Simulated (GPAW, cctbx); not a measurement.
# Bonding in LiCu3S3 as X-rays see it

Aim: compute the bonding part of the density of LiCu3S3, find which reflections carry it, and see how it biases an ordinary refinement.

The start was made by putting kin elements into a known structure type; the compound need not exist, or be stable, in this form. All numbers below are calculated.

### 1. Find the equilibrium geometry

The density hangs on the geometry, so cell and atoms are relaxed first, with the symmetry held. The cutoff is set higher than for the density because stress converges slowly with plane waves.

Settings: GPAW 26.7.0, PBE, 670 eV, 4×4×2 k-points (along the axes of the calculation cell), Fermi–Dirac width 0.05 eV, BFGS to 0.03 eV/Å.

```text
cell
1.0
     3.401000000    0.000000000    0.000000000
     0.000000000    3.401000000    0.000000000
     0.000000000    0.000000000   10.392000000
Cu S Li
3 3 1
Direct
0.000000000 0.000000000 0.527300000
0.500000000 0.500000000 0.234500000
0.000000000 0.000000000 0.991600000
0.500000000 0.500000000 0.500900000
0.000000000 0.000000000 0.207200000
0.000000000 0.000000000 0.787200000
0.500000000 0.500000000 0.764200000
```

```console
$ OMP_NUM_THREADS=1 mpirun -n 4 gpaw python run.py > gpaw.log
```

```text
BFGS:    0      -27.110103        0.761450
BFGS:    1      -27.129779        0.560141
BFGS:    2      -27.171358        0.644886
BFGS:    3      -27.181002        0.389301
...
BFGS:   19      -27.287956        0.096933
BFGS:   20      -27.288828        0.035545
BFGS:   21      -27.288911        0.020495
cell  3.3419 3.3419 10.3209  90.00 90.00 90.00
volume 115.265 A^3, largest force 0.015 eV/A, largest stress 0.20 GPa
```

After 21 steps the volume has changed by -4.1 % and the energy by -0.179 eV; the largest stress left is 0.20 GPa. It took 8.4 min on 4 cores of Arm Neoverse N1 (shared host), peak memory 1.2 GiB.

Relaxed structure: P4mm (no. 99), a = 3.3419 Å, b = 3.3419 Å, c = 10.3209 Å, α = 90.00°, β = 90.00°, γ = 90.00°.

```csv
atom,mult.,x,y,z
Cu1,1,0,0,0.5449
Cu2,1,1/2,1/2,0.2578
Cu3,1,0,0,0.9935
S1,1,1/2,1/2,0.4922
S2,1,0,0,0.2020
S3,1,0,0,0.7854
Li1,1,1/2,1/2,0.7374
```

### 2. Density and charge transfer

X-rays see the whole electron density, so the PAW density is rebuilt with its core regions. Subtracting spherical free atoms from the same code cancels the cores and leaves the deformation density Δρ, the part due to bonding.

Settings: PBE, 550 eV, 6×6×2 k-points (along the axes of the calculation cell), Fermi–Dirac width 0.05 eV; primitive cell of 7 atoms.

```console
$ OMP_NUM_THREADS=1 mpirun -n 4 gpaw python run.py > gpaw.log
```

```text
|iter:   1|       0s |  -33.301953 | +0.45 |       |
|iter:   2|       2s |  -30.198782 | -0.84 | -0.94 |
|iter:   3|       3s |  -29.077682 | -0.78 | -1.08 |
...
|iter:  13|      19s |  -27.168105c| -5.46 | -3.51 |
|iter:  14|      21s |  -27.168137c| -6.25 | -3.69 |
|iter:  15|      22s |  -27.168161c| -7.43c| -4.13c|
```

```text
grid (40, 40, 112)  electrons 138.000  moved by bonding 1.100 e
deformation density beyond 0.5 A of the nuclei: max 0.184, min -0.348 e/A^3
atom        x       y       z   Voronoi charge  moment
Cu1    0.0000  0.0000  0.5449      0.270       0.00
Cu2    0.5000  0.5000  0.2578      0.205       0.00
Cu3    0.0000  0.0000  0.9935      0.201       0.00
S 4    0.5000  0.5000  0.4922     -0.216       0.00
S 5    0.0000  0.0000  0.2020     -0.231       0.00
S 6    0.0000  0.0000  0.7854     -0.253       0.00
Li7    0.5000  0.5000  0.7374      0.024       0.00
mean inner potential of superposed free atoms 14.814 V
total magnetic moment 0.000 muB
```

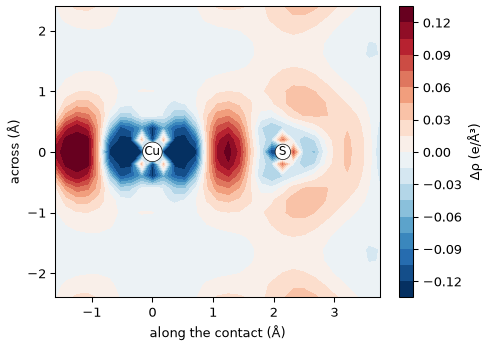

Deformation density in a plane through the shortest contact of the Cu atom at the origin; red gains electrons, blue loses them.

S gains most (-0.23 e) and Cu loses most (+0.23 e), in averages over each element's sites; S is the most electronegative element, but the order of the others doesn't follow electronegativity. Such charges fall far short of formal ones, since overlapping free atoms already put density on their neighbours. Along the shortest contact from the Cu atom at the map's origin, Cu–S at 2.15 Å, Δρ is +0.11 e/Å³ at the midpoint and highest, +0.13, 1.22 Å from Cu (points within 0.5 Å of a nucleus left out): a bond charge, the mark of covalency, pulled towards S. At the midpoints of other shortest contacts it is +0.04 (S–Li, 2.41 Å), -0.01 (Cu–Li, 3.09 Å) and 0.00 (Cu–Cu, 3.34 Å) e/Å³. Point values carry grid noise of about 0.01 e/Å³. The run needed 15 iterations, 33 s.

### 3. Structure factors

The Fourier components of Δρ, added to those of the free atoms, give the static X-ray structure factors; the Mott–Bethe relation turns them into the Fourier components V of the potential that fast electrons feel.

```text
static structure factors of the conventional cell: F in electrons, V (Mott-Bethe) in volts
   h  k  l      d  |F| table  |F| free   |F| DFT   change   |V| free  |V| DFT  change %
   0  0  1 10.3209    18.855    18.855    18.750   -0.105     1.172    1.365     16.5
   0  0  2  5.1604    14.803    14.775    14.527   -0.248     1.015    0.912    -10.1
   0  0  3  3.4403    45.292    45.171    44.937   -0.234     3.488    3.483     -0.1
   1  0  0  3.3419    36.064    35.988    35.988   -0.000     2.670    2.670      0.0
   1  0  1  3.1794    38.378    38.277    38.285    0.009     2.973    2.929     -1.5
   1  0  2  2.8051    42.036    41.633    41.099   -0.535     1.466    1.602      9.3
   0  0  4  2.5802    82.731    82.402    82.241   -0.162     6.223    6.266      0.7
   1  0  3  2.3971     1.468     1.474     1.516    0.042     0.320    0.306     -4.3
   1  1  0  2.3631   103.474   103.061   102.811   -0.250     7.758    7.814      0.7
   1  1  1  2.3035    15.210    15.118    15.065   -0.053     0.870    0.879      1.0
   1  1  2  2.1485    12.983    12.833    12.775   -0.058     0.528    0.534      1.0
   0  0  5  2.0642    22.725    22.641    22.550   -0.091     1.655    1.670      0.9
   1  0  4  2.0423    15.115    15.002    14.935   -0.067     0.827    0.839      1.4
   1  1  3  1.9478    37.529    37.287    37.076   -0.211     2.332    2.357      1.1
```

The largest X-ray change is -0.54 e on 102, 1.3 % of |F|. For electrons V goes as (Z − F)/g², so a change of F counts against Z − F, which is small at low angle and wherever the atoms' terms cancel: |V| of 001 moves by +16.5 % (1.17 to 1.36 V) against -0.6 % in |F|. The last three rows still change by up to 0.21 e; the table stops while the angles are still low. The tabulated Hartree–Fock atoms differ from the free DFT atoms by up to 0.41 e, so the choice of reference atom matters too.

### 4. Convergence

Cutoff and k-mesh: one is changed at a time, to find what the result needs.

| run | ΔF 102 (e) | ΔF 110 (e) | ΔF 002 (e) | q(S) (e) | moved (e) | time |
| --- | --- | --- | --- | --- | --- | --- |
| 550 eV 6×6×2 | -0.535 | -0.250 | -0.248 | -0.233 | 1.100 | 33 s |
| 250 eV 6×6×2 | -0.536 | -0.260 | -0.248 | -0.236 | 1.113 | 27 s |
| 350 eV 6×6×2 | -0.540 | -0.261 | -0.248 | -0.237 | 1.120 | 26 s |
| 750 eV 6×6×2 | -0.533 | -0.247 | -0.248 | -0.233 | 1.098 | 84 s |
| 550 eV 2×2×1 | -0.579 | -0.156 | -0.349 | -0.270 | 1.236 | 24 s |
| 550 eV 4×4×2 | -0.524 | -0.249 | -0.241 | -0.229 | 1.082 | 31 s |

Within 0.01 e of the base on all three: 750 eV 6×6×2. The largest error, 0.101 e, comes with 550 eV 2×2×1. The moved charge is off by up to 12 % among these runs. Times are from shared hosts.

### 5. Refining ordinary atoms against data with bonding

Routine crystallography fits spherical atoms. To see the bias, intensities are simulated from tabulated atoms plus the DFT change ΔF, so that bonding alone can misfit (3872 reflections of the full sphere, merged to the counts below, to 0.5 Å, 1.5 % proportional noise plus counting noise, assumed isotropic U as listed, Δρ smeared by the mean U) and refined with cctbx over different ranges.

```
                    range  data      R1  GooF  U Cu1 (true 0.0078)  U Cu2 (true 0.0078)  U Cu3 (true 0.0078)  U S1 (true 0.0094)  largest shift (Å)  Δρ max, min (e/Å³)
                 all data   682  0.0074  1.01               0.0078               0.0078               0.0077              0.0093             0.0013         0.25, -0.22
 low resolution, d > 0.84   172  0.0053  1.02               0.0075               0.0074               0.0075              0.0091             0.0022         0.14, -0.09
     high order, d < 0.75   443  0.0089  0.99               0.0078               0.0078               0.0078              0.0093             0.0026         0.17, -0.12
occupancies free, d > 0.7   284  0.0059  1.03               0.0077               0.0077               0.0076              0.0091             0.0011         0.21, -0.11
```

With all data GooF is 1.01, so at this noise the bonding hardly shows; the top residual peak lies 1.12 Å from Cu and 1.30 Å from S, between them. U of Cu2 is off by -5 % at low resolution and by +0 % from high-order data, where mostly the cores scatter (GooF 0.99). With Cu1 held at 1 and the scale free, the other occupancies refine to Cu2 1.001(0.003), Cu3 1.000(0.005), S1 0.999(0.005) and S2 1.004(0.005), within three s.u. of full.

### 6. Answer

Bonding moves 1.10 e in the primitive cell of LiCu3S3 and changes the structure factors of the conventional cell in the table above by at most 0.54 e (102, 1.3 %), and among reflections above 2 % of the strongest by up to 1.7 % (002). The shortest bond, Cu–S, has Δρ = +0.11 e/Å³ at its midpoint, a covalent bond charge. Within 0.01 e of the base on all three: 750 eV 6×6×2. The largest error, 0.101 e, comes with 550 eV 2×2×1. The moved charge is off by up to 12 % among these runs. With all data GooF is 1.01, so at this noise the bonding hardly shows. Limits: static density, frozen cores, no spin–orbit coupling; no Hubbard U on Cu.

[Outputs are excerpts: Python notices, other lines and further rows are left out; steps that failed or that the build refused (PBEsol, TPSS) are not shown.]

[Logs are printed without paths, hosts, clocks, repeated set-up lines and the standing remarks that a program may print on its own settings, such as how far it seeks lower states.]
